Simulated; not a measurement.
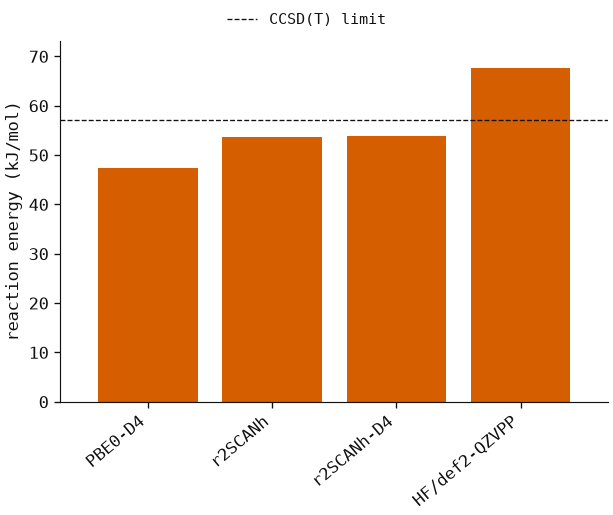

Electronic reaction energy of CH₄O₂Si (CO[Si]O) [singlet] + H₂S (S) → SiH₂SO (O[Si]S) [singlet] + CH₄O (CO) (SMILES in brackets) at several levels (functionals in def2-TZVPP unless a basis is named), isolated molecules at PBE0-D4 triple-zeta geometries, minima by their frequencies, no zero-point or thermal terms. The line is frozen-core CCSD(T) at the basis limit (MP2 extrapolated from triple and quadruple zeta, plus CCSD(T) less MP2 in a smaller set). No dispersion term is added to r2SCANh.

**What range do the values span, the line included?**

From 47.3 kJ/mol (PBE0-D4) to 67.7 kJ/mol (HF/def2-QZVPP).

**Give the values.**

| level | kJ/mol | less CCSD(T) limit |
| --- | --- | --- |
| PBE0-D4 | 47.3 | −9.9 |
| r2SCANh | 53.7 | −3.5 |
| r2SCANh-D4 | 53.9 | −3.3 |
| HF/def2-QZVPP | 67.7 | 10.5 |
| CCSD(T) limit | 57.2 | 0.0 |

Known limits of this run: one conformer of each flexible molecule.
